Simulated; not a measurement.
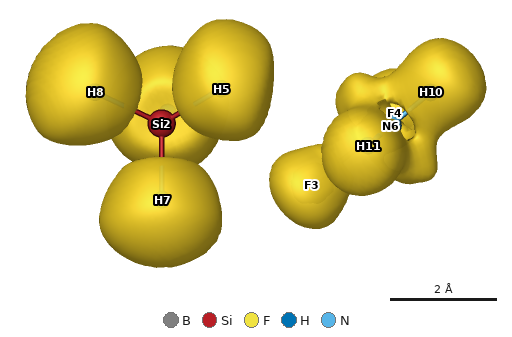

The picture shows: BF2H2N···SiH4. Isosurface of the electron localisation function at 0.75 (yellow), seen from one side. Only the valence region is drawn (cores and ρ < 0.01 e/Å³ removed).

Method: RKS BHLYP/def2-SVP.

```xyz
11

B    -1.5769   -0.0350   -0.8357
Si    1.8710   -0.7332    0.9730
F    -0.5046   -0.7324   -1.1800
F    -2.6657   -0.7130   -0.5214
H     0.9733    0.4378    1.1061
N    -1.5501    1.3507   -0.8012
H     2.4899   -0.7349   -0.3702
H     2.9348   -0.6365    2.0004
H     1.1013   -1.9781    1.1837
H    -2.3476    1.8969   -0.5334
H    -0.7254    1.8780   -1.0213
```

### Where are the electrons localised?

At this value the surface marks out four regions around hydrogen nuclei, two regions on F in which the atom's valence shell and bonds are merged and one joined region spread over several atoms (H, N), in which their bonds and any lone pairs are merged.

Values along some short contacts:
Si2···F3 (3.21 Å): the ELF dips to about 0 between them (a non-bonded, intermolecular contact). B–F (1.32 Å): the ELF peaks at about 0.85 between the atoms (a polar covalent bond).

Time and hardware: the BHLYP/def2-SVP relaxation behind this (11 atoms in its input) took 62 s of wall time on 2 threads of Intel Xeon at 2.6 GHz (Ice Lake), with a peak memory of 0.24 GiB. The host was shared, so the time is rough. The program was a development build.
